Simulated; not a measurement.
## Run report: GeSi, single-point calculation

System: GeSi (slab, 2 atoms in the cell).
Method: DFT PBE, scalar-relativistic, plane waves, PAW, no spin polarisation.

Figures and captions count atoms from 1; the log counts them from 0 in places.

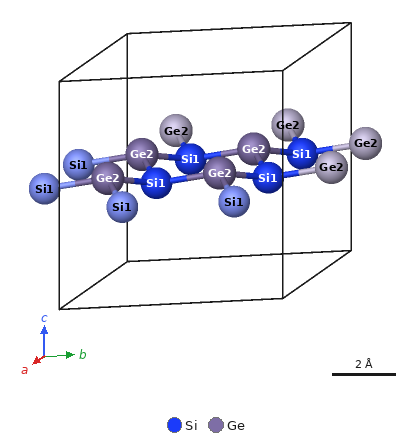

The structure (ball-and-stick view of the 2 × 2 repeat of the cell, with the vacuum cut short, seen slightly off an axis; neighbours outside the cell are drawn fainter; atoms are numbered from 1 in the order of the input). An atom can appear more than once, as a periodic image. Near neighbours in the periodic cell (some may lie outside the picture): Si has 3 Ge at 2.17 Å; Ge has 3 Si at 2.17 Å.

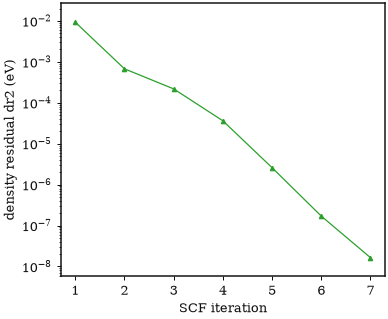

Convergence of the self-consistent field: density residual dr2 against the SCF iteration. The residual falls at every step.

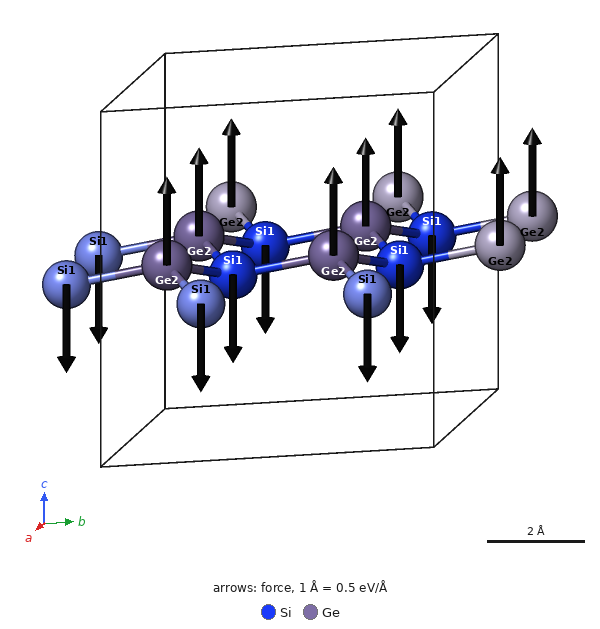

Forces on the atoms as black arrows (ball-and-stick view of the 2 × 2 repeat of the cell, with the vacuum cut short, seen slightly off an axis; neighbours outside the cell are drawn fainter; atoms are numbered from 1 in the order of the input). The largest act on Si1 (0.93 eV/Å); Ge2 (0.93 eV/Å). The geometry is not a stationary point of this energy.

These pictures come from the run below.

Input:
```yaml
crystal:
  lattice:
    - [3.668831, 0.0, 0.0]
    - [-1.834415, 3.177301, 0.0]
    - [0.0, 0.0, 18.0]
  atoms:
    - { symbol: Si, position: [0.33333333, 0.66666667, 0.5] }
    - { symbol: Ge, position: [0.66666667, 0.33333333, 0.52653933] }
  periodic: [true, true, false]
basis:
  ecutwfc: 420
kpoints:
  mp_grid: { grid: [6, 6, 1] }
hamiltonian:
  xc: pbe
scf:
  occupations: { method: gaussian, width: 0.1 }
output:
  forces: true
  stress: true
  eigenvalues: true
```

Launch command:
```bash
dft run input.yaml --threads 4 --pin off --max-ram 11264MiB --backend cpu --events-out ev --progress --plain --runs-dir out
```

Log:
```
Warning: crystal.periodic: the lattice vector that does not repeat stood 0.000° off the slab's normal, 18.000 Å along it as the deck builds it. The run solves the slab on a vector along the normal, 24.755 Å long, with every atom where it was (on the deck's vector they left 17.52 Å outside them, and the widest stretch free of ions among them is 0.48 Å). A fractional position that the run reports is one of the run's cell, which starts as this one, and not of the deck's: it goes into a deck with that cell's vectors. The slab on that cell runs as it stands in a deck that lists each atom with its symbol and moment, types crystal.periodic and leaves out crystal.checkpoint, crystal.saddle_side, crystal.structure_sha256, crystal.space_group, crystal.setting, crystal.reduce_to_primitive, crystal.supercell, crystal.defects and each atom's wyckoff. Where those keys changed the vectors of the plane, lay the indices of each lattice_plane and lattice_line anew on these rows. Along the normal they count this vector already. An outside_sphere can name other atoms there (type this run's as sites). In the order of the run's atom list the slab is: crystal.lattice: [[3.668831, 0.0, 0.0], [-1.834415, 3.177301, 0.0], [0.0, -0.0, 24.75541588]]; position: [0.3333333299999999, 0.66666667, 0.3635568088868641]; position: [0.6666666699999999, 0.33333333, 0.38285391713645495];
crystal.periodic: the lattice vector that does not repeat stood 0.000° off the slab's normal, 18.000 Å along it as the deck builds it. The run solves the slab on a vector along the normal, 24.755 Å long, with every atom where it was (on the deck's vector they left 17.52 Å outside them, and the widest stretch free of ions among them is 0.48 Å). A fractional position that the run reports is one of the run's cell, which starts as this one, and not of the deck's: it goes into a deck with that cell's vectors. The slab on that cell runs as it stands in a deck that lists each atom with its symbol and moment, types crystal.periodic and leaves out crystal.checkpoint, crystal.saddle_side, crystal.structure_sha256, crystal.space_group, crystal.setting, crystal.reduce_to_primitive, crystal.supercell, crystal.defects and each atom's wyckoff. Where those keys changed the vectors of the plane, lay the indices of each lattice_plane and lattice_line anew on these rows. Along the normal they count this vector already. An outside_sphere can name other atoms there (type this run's as sites). In the order of the run's atom list the slab is: crystal.lattice: [[3.668831, 0.0, 0.0], [-1.834415, 3.177301, 0.0], [0.0, -0.0, 24.75541588]]; position: [0.3333333299999999, 0.66666667, 0.3635568088868641]; position: [0.6666666699999999, 0.33333333, 0.38285391713645495];
Engine: dft, x86_64-unknown-linux-gnu
Pseudopotentials: kind: paw
Pseudopotential: Si, paw, valence charge 4, recommended cutoff 420 eV (normal), Si.paw
Pseudopotential: Ge, paw, valence charge 14, recommended cutoff 420 eV (normal), Ge.paw
Functional definition: PBE
  parameter kappa = 0.804
  parameter beta = 0.06672455060314922
  exchange = pbe_x(kappa = kappa, mu = beta*pi^2/3)
  correlation = pbe_c(beta = beta)
Crystal: 2 atoms, lattice volume = 288.573 Å³
Basis set: ecut = 420 eV, 5615 PW (Γ), exchange–correlation on 50×50×360 points (8 copies of the dense FFT grid, shifted against one another)
Bands: 13, of which v1, the nominal top of the filled ones, is band 9 counted from 1 (8 counted from 0)
Symmetry: 6 space group operations
Space group: P3m1 (ITA 156), of the structure as read, at distance tolerance 6.6e-5 Å
k-points: 7 of 36 (time reversal used)
Non-local potential: Si, projectors of the file, l = 0: 2, l = 1: 2, l = 2: 2
Non-local potential: Ge, projectors of the file, l = 0: 2, l = 1: 2, l = 2: 3, l = 3: 1
PAW form: soft (Blöchl's): semilocal exchange-correlation on the pseudo side does not see the compensation charge
PAW one-centre angular grid: Si, 110 points (default); XC on 64 Gauss nodes
PAW one-centre angular grid: Ge, 590 points (default); XC on 64 Gauss nodes
Initial density: superposition of atomic densities (neutral atoms: chi_scale 0, normalization atom), corrected by the library's trained network
Initial wavefunctions: pseudopotential atomic-orbital guess
Functional: x = pbe(κ = 0.804, μ = 0.2195149727645171), c = pbe(β = 0.06672455060314922)
SCF iter   1: F=—  HF=-4929.068531 eV  |F-HF|=—  |Δ(HF+E_count)|=         —  Δρ=8.78e-4  dr2=9.28e-3  ethr=1.77e-3  ⟨swp⟩=10.9  Hψ=826  notcnv=0
preconditioner: auto → LDOS  [metal: Δε(μ)=0.085 eV  Ē_g=9.252 eV  σ=0.100 eV  W_gap=0.45  n_scr=12 (ndim 8)  ℏωp=6.2 eV  f_vac=0.798  D(μ)=1.05/eV (n_scr^D=6)  β→1.0]
SCF iter   2: F=—  HF=-4929.069813 eV  |F-HF|=—  |Δ(HF+E_count)|=   1.28e-3  Δρ=5.12e-4  dr2=6.74e-4  ethr=5.16e-5  ⟨swp⟩=3.1  Hψ=254  notcnv=0
SCF iter   3: F=—  HF=-4929.069775 eV  |F-HF|=—  |Δ(HF+E_count)|=   3.73e-5  Δρ=2.41e-4  dr2=2.18e-4  ethr=3.75e-6  ⟨swp⟩=3.1  Hψ=200  notcnv=0
SCF iter   4: F=—  HF=-4929.069624 eV  |F-HF|=—  |Δ(HF+E_count)|=   1.52e-4  Δρ=7.57e-5  dr2=3.62e-5  ethr=1.21e-6  ⟨swp⟩=2.3  Hψ=163  notcnv=0
SCF iter   5: F=—  HF=-4929.069607 eV  |F-HF|=—  |Δ(HF+E_count)|=   1.67e-5  Δρ=2.52e-5  dr2=2.59e-6  ethr=2.01e-7  ⟨swp⟩=2.0  Hψ=163  notcnv=0
SCF iter   6: F=—  HF=-4929.069606 eV  |F-HF|=—  |Δ(HF+E_count)|=   7.81e-7  Δρ=5.96e-6  dr2=1.70e-7  ethr=1.44e-8  ⟨swp⟩=3.0  Hψ=174  notcnv=0
SCF iter   7: F=-4929.069606 eV  HF=-4929.069606 eV  |F-HF|=8.45e-9  |Δ(HF+E_count)|=   5.66e-8  Δρ=2.35e-6  dr2=1.64e-8  ethr=5.56e-10  ⟨swp⟩=11.1  Hψ=581  notcnv=0
SCF 1 converged in 7 iterations: F = -4929.069606 eV  dr2 = 1.64e-8
  greatest PAW one-centre occupation: 0.998 electrons in one spin orbital (limit 2), on the Ge atom at site 1 (counted from 0), in its partial waves of l = 2
SCF converged after 7 iterations
Free energy (F): -4929.069606 eV
Harris-Foulkes:  -4929.069606 eV  (|F-HF|=8.45e-9)
Internal energy: -4929.063658 eV  (E = F + TS)
E sigma→0 (E₀):  -4929.066632 eV
Entropy (-TS):   -0.005948 eV (-2.974 meV/atom)
Fermi energy:    -4.381792 eV
--- Per-component energies (eV) ---
  E_band       = -365.582511
  E_kinetic    = 155.155106
  E_local      = -16488.755557  (includes V_loc(G=0)·N_el)
  E_nonlocal   = 446.670413
  E_hartree    = 7974.662769
  E_xc         = -131.918748
  E_vxc        = -112.693945  (∫ρ·V_xc dr)
  E_paw        = -2532.603260  (= ΣΔE_a)
  E_vpaw       = -315.286142  (= ΣTr[D̂ρ^β])
  E_aug_tail   = 0.000294  (compensation charges beyond the density's cutoff)
  E_ewald      = 5647.725326
  E_smearing   = -0.005948  (= −TS)
  E_closure    = 0.000000  (closes the sum)
  Σ components = -4929.069606   (vs F -4929.069606, Δ=0.00e0)
--- Forces (eV/Å), atoms counted from 1 ---
  atom   1  Si    -0.00000000     0.00000000    -0.93323594
  atom   2  Ge     0.00000000    -0.00000000     0.93316344
  max |Σ_I F_I| component: 7.25e-5 eV/Å
--- 2D stress c σ (N/m, compression-positive) ---
       10.097680       0.000000       0.000000
       -0.000000      10.097680       0.000000
        0.000000       0.000000       0.000000
  P = ½ c Tr σ = 10.0977 N/m
--- Band table (eV; the first three rows and the last of 7) ---
  k-point 0: bands = ["-28.7800", "-28.7652", "-28.7652", "-28.7216", "-28.7216", "-16.7891", "-8.1333", "-5.1444", "-5.1444", "-2.0814", "-1.3455", "-0.5682", "-0.5682"]
  k-point 1: bands = ["-28.7774", "-28.7657", "-28.7617", "-28.7230", "-28.7202", "-16.4182", "-7.9069", "-7.2334", "-5.8031", "-1.7902", "-1.4825 (-1.4825°)", "0.1296", "0.5655"]
  k-point 2: bands = ["-28.7770", "-28.7623", "-28.7559", "-28.7254", "-28.7161", "-15.3468", "-10.4232", "-6.6783", "-6.6521", "-2.6205", "-2.0315", "0.1789", "1.3516"]
  k-point 6: bands = ["-28.7677", "-28.7625", "-28.7571", "-28.7215", "-28.7197", "-13.4117", "-12.4392", "-9.3910", "-4.4047", "-4.3589", "-0.1750", "2.5216", "2.6634"]
  ° read free of the cell's end (the report's vacuum.weakly_bound_levels)
```

Key numbers:

```csv
quantity,value
outcome,converged
electrons treated,18
free energy,−4929.0696 eV
Fermi energy,−4.382 eV
gap on the k-point mesh,0.05 eV
largest force (length of the vector),0.933 eV/Å
hardware,"4 threads of AMD EPYC (Zen 5), 32 GiB of memory available, shared host"
peak memory,0.53 GiB
```
